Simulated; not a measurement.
# ClFGaH2O: the cost of one run

Method: UKS BLYP-D4/def2-SVP.

### Step 1. The structure to begin with

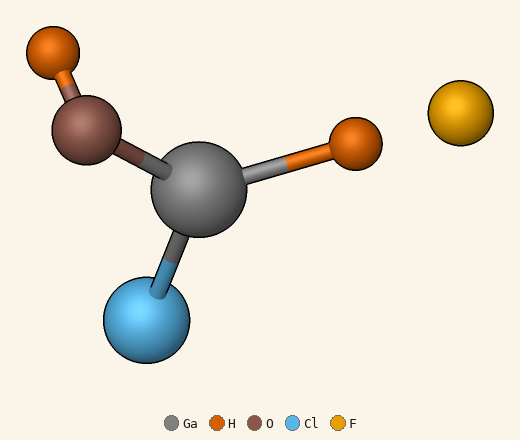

Start, viewed from a free direction; gallium grey, hydrogen orange, oxygen brown, chlorine blue, fluorine amber.

As a file:

```xyz
6

Ga    0.0000    0.0000    0.0000
H     0.0000    0.0000    1.8200
O     1.5501    0.0000   -0.8950
H     1.8500   -0.9519   -1.0499
Cl   -1.9398    0.0000   -1.1200
F     0.0000    0.0000    3.0400
```

### Step 2. A restrained relaxation towards end A

Springs on the bonds that form and break draw the guess towards this end; the thresholds are loose.

Contents of input.yaml:

```yaml
crystal:
  periodic: [false, false, false]
  atoms:
    - { symbol: Ga, position_ang: [0.0, 0.0, 0.0] }
    - { symbol: H, position_ang: [0.0, 0.0, 1.82] }
    - { symbol: O, position_ang: [1.5501, 0.0, -0.895] }
    - { symbol: H, position_ang: [1.85, -0.9519, -1.0499] }
    - { symbol: Cl, position_ang: [-1.9398, 0.0, -1.12] }
    - { symbol: F, position_ang: [0.0, 0.0, 3.04] }
magnetization:
  spin_polarized: true
  initial_magnetization: 1
basis:
  gaussian: { orbitals: def2-SVP }
hamiltonian:
  xc: blyp
  dispersion: d4
relax:
  f_tol: 0.15
  max_steps: 25
  restrain:
    - { distance: [1, 5], at: 2.12, k: 30.0 }
    - { distance: [0, 1], at: 1.57, k: 30.0 }
```

Started as:

```sh
> dft run input.yaml --threads 2 --pin off --max-ram 3072MiB --backend cpu --events-out ev --progress --plain --runs-dir out
```

**Question.** How long does this run take on 2 threads of AMD EPYC 9R45 (Zen 5), shared host, and how much memory does it need?

About 23 s, with a peak of 0.19 GiB.
